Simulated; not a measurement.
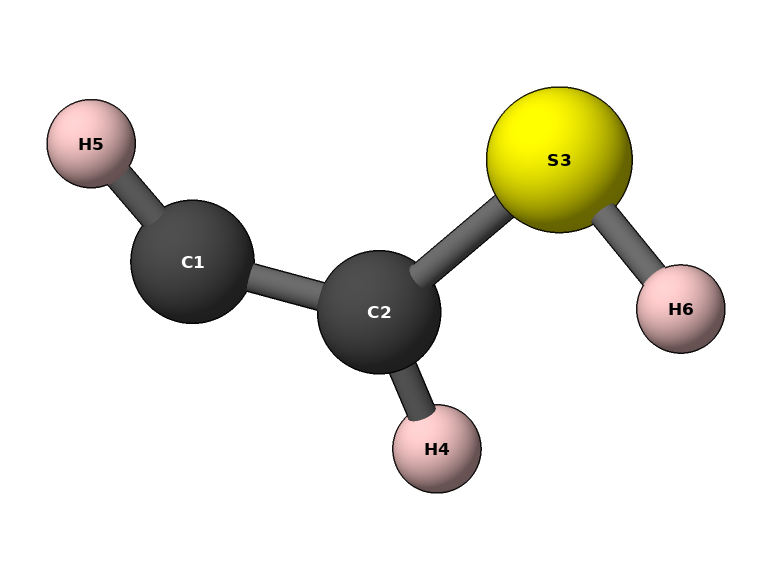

The questions are on Mulliken charges. The species is neutral and a spin doublet. The computed structure is the end point of a PBE0-D4/def2-TZVP optimisation. No frequency run is at hand to confirm it as a minimum. Method: UKS PBE0-D4/def2-TZVP.

### Which atom carries the highest charge (most positive or least negative)?

H5 (0.17 e).

### And the lowest?

C1 (−0.20 e).

List the Mulliken charges.

| atom | value (e) |
| --- | --- |
| C1 | −0.20 |
| C2 | −0.13 |
| S3 | −0.15 |
| H4 | 0.16 |
| H5 | 0.17 |
| H6 | 0.15 |

Mulliken values depend strongly on the basis set and can even reverse the polarity of a bond.

Run time: the PBE0-D4/def2-TZVP run behind this (6 atoms in its input) took 46 s (wall time) on 2 threads of Arm Neoverse V2. The host was shared, so the time is rough. The program was a development build.
